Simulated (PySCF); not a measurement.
Stability calculation of CuH₂ (charge −1)

The run: stability calculation of CuH₂, charge −1, SMILES [H][Cu-][H]. Method and program: HF/ccECP-cc-pVTZ, RHF, core potentials ccecp (PySCF 2.14.0).

The geometry comes from this level: GFN2-xTB.

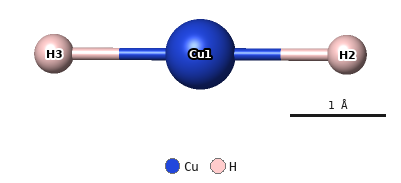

The input geometry (ball-and-stick view, seen on its broad side; atoms are numbered from 1 in the order of the input). Sticks mark near contacts. Bond lengths as drawn: Cu–H 1.55 Å.

The input (calc.py)
```python
from pyscf import gto, scf

mol = gto.M(
    atom='''
Cu     0.000302     0.000170     0.000019
H     -0.033202    -0.040969     2.934102
H      0.032900     0.040799    -2.934121
''',
    max_memory=1860,
    basis='ccecp-cc-pvtz',
    ecp={'Cu': 'ccecp', 'H': 'ccecp'},
    verbose=4,
    unit='bohr',
    charge=-1,
)

hf = scf.RHF(mol)
hf.max_cycle = 100
hf.kernel()
if not hf.converged:
    hf = hf.newton().run(hf.mo_coeff, hf.mo_occ)

energy = hf.e_tot
print('Final energy', energy)
mo_i, mo_e, stable_i, stable_e = hf.stability(internal=True, external=True, return_status=True)
print('stable: internal', stable_i, 'external', stable_e)
```

Run on 1 thread of Intel Xeon (Granite Rapids), 64 GiB of memory available, shared host.

Launch command:
```bash
OMP_NUM_THREADS=1 python calc.py
```

The program's output
```
PySCF version 2.14.0

[INPUT] num. atoms = 3
[INPUT] num. electrons = 22
[INPUT] charge = -1
[INPUT] spin (= nelec alpha-beta = 2S) = 0
[INPUT] symmetry False subgroup None
[INPUT] Mole.unit = bohr
[INPUT] Symbol           X                Y                Z      unit          X                Y                Z       unit  Magmom
[INPUT]  1 Cu     0.000159811518   0.000089960126   0.000010054367 AA    0.000302000000   0.000170000000   0.000019000000 Bohr   0.0
[INPUT]  2 H     -0.017569741757  -0.021679861154   1.552659912915 AA   -0.033202000000  -0.040969000000   2.934102000000 Bohr   0.0
[INPUT]  3 H      0.017409930239   0.021589901028  -1.552669967282 AA    0.032900000000   0.040799000000  -2.934121000000 Bohr   0.0

nuclear repulsion = 13.1194130821866
number of shells = 29
number of NR pGTOs = 447
number of NR cGTOs = 91
basis = ccecp-cc-pvtz
ecp = {'Cu': 'ccecp', 'H': 'ccecp'}

******** <class 'pyscf.scf.hf.RHF'> ********
method = RHF
initial guess = minao
damping factor = 0
level_shift factor = 0
DIIS = <class 'pyscf.scf.diis.CDIIS'>
diis_start_cycle = 1
diis_space = 8
diis_damp = 0
SCF conv_tol = 1e-09
SCF conv_tol_grad = None
SCF max_cycles = 100
direct_scf = True
direct_scf_tol = 1e-13
Set gradient conv threshold to 3.16228e-05
Initial guess from minao.
init E= -196.002324361576
  HOMO = -0.160454512632915  LUMO = 0.071643217443407  gap/eV = 6.31570
cycle= 1 E= -196.045116060843  delta_E= -0.0428  |g|= 2.46  |ddm|=  2.2
  HOMO = -0.151626170910729  LUMO = 0.207062033887496  gap/eV = 9.76040
cycle= 2 E= -195.735394875703  delta_E= 0.31  |g|= 3.37  |ddm|= 1.45
  HOMO = -0.118996392694151  LUMO = 0.215152334267922  gap/eV = 9.09265
cycle= 3 E= -196.469524721651  delta_E= -0.734  |g|= 0.165  |ddm|= 0.77
  HOMO = -0.12335482616765  LUMO = 0.215924086086538  gap/eV = 9.23225
cycle= 4 E= -196.47250501584  delta_E= -0.00298  |g|= 0.0259  |ddm|= 0.108
  HOMO = -0.129846885647562  LUMO = 0.215140205283058  gap/eV = 9.38758
cycle= 5 E= -196.472707311027  delta_E= -0.000202  |g|= 0.0087  |ddm|= 0.0451
  HOMO = -0.129693870569372  LUMO = 0.215085748907695  gap/eV = 9.38193
cycle= 6 E= -196.472733566046  delta_E= -2.63e-05  |g|= 0.00243  |ddm|= 0.0167
  HOMO = -0.129552583846579  LUMO = 0.215116642010505  gap/eV = 9.37893
cycle= 7 E= -196.472737326111  delta_E= -3.76e-06  |g|= 0.00142  |ddm|= 0.00589
  HOMO = -0.129569226929625  LUMO = 0.215134777346782  gap/eV = 9.37987
cycle= 8 E= -196.472737807012  delta_E= -4.81e-07  |g|= 0.000101  |ddm|= 0.00281
  HOMO = -0.129580151626183  LUMO = 0.21513715937064  gap/eV = 9.38024
cycle= 9 E= -196.472737814269  delta_E= -7.26e-09  |g|= 2.62e-05  |ddm|= 0.000322
  HOMO = -0.129583057616973  LUMO = 0.215137771404351  gap/eV = 9.38033
cycle= 10 E= -196.472737815049  delta_E= -7.81e-10  |g|= 3.66e-06  |ddm|= 0.00014
  HOMO = -0.129583995632929  LUMO = 0.215137668248733  gap/eV = 9.38035
```

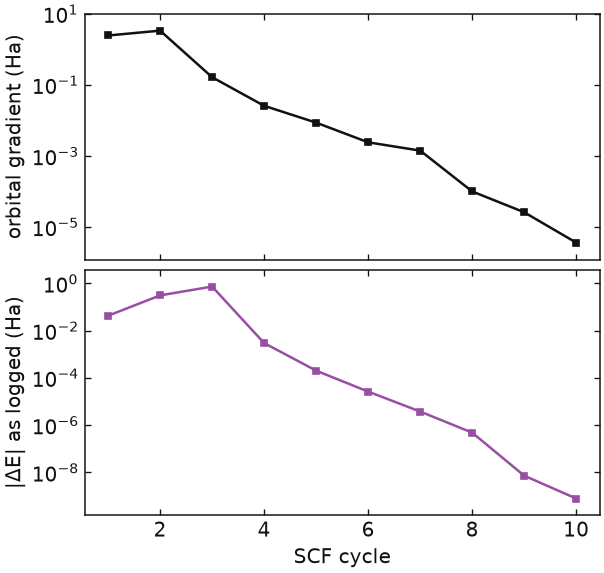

Convergence of the self-consistent field: orbital gradient and size of the energy change against the SCF cycle. The residual falls almost steadily, with no more than small rises.

```
Extra cycle  E= -196.472737815057  delta_E= -7.47e-12  |g|= 3.63e-06  |ddm|= 1.58e-05
converged SCF energy = -196.472737815057
Final energy -196.47273781505652
rhf_internal: lowest eigs of H = [0.78081463 0.79420883 0.79706595]
<class 'pyscf.scf.hf.RHF'> wavefunction is stable in the internal stability analysis
rhf_real2complex: lowest eigs of H = [0.17602549 0.17603418 0.18238681]
<class 'pyscf.scf.hf.RHF'> wavefunction is stable in the real -> complex stability analysis
rhf_external: lowest eigs of H = [0.11632396 0.11634109 0.12112442]
<class 'pyscf.scf.hf.RHF'> wavefunction is stable in the RHF/RKS -> UHF/UKS stability analysis
stable: internal True external True
```

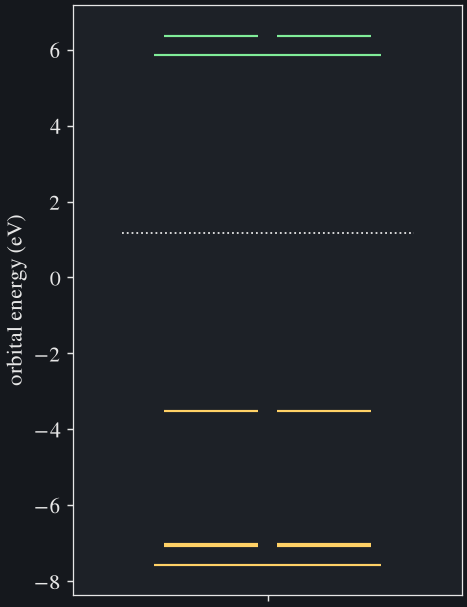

Orbital energies near the frontier; the dotted line parts filled from empty levels, and levels within 0.02 eV of each other stand side by side. Highest filled −3.53 eV, lowest empty 5.85 eV, 9.38 eV apart.

Key numbers

- outcome: converged
- total energy: −196.472738 hartree
- basis functions: 91
- SCF solution under orbital rotations: stable
- HOMO: −3.53 eV
- LUMO: 5.85 eV
- wall time: 33 s
- peak memory: 0.18 GiB
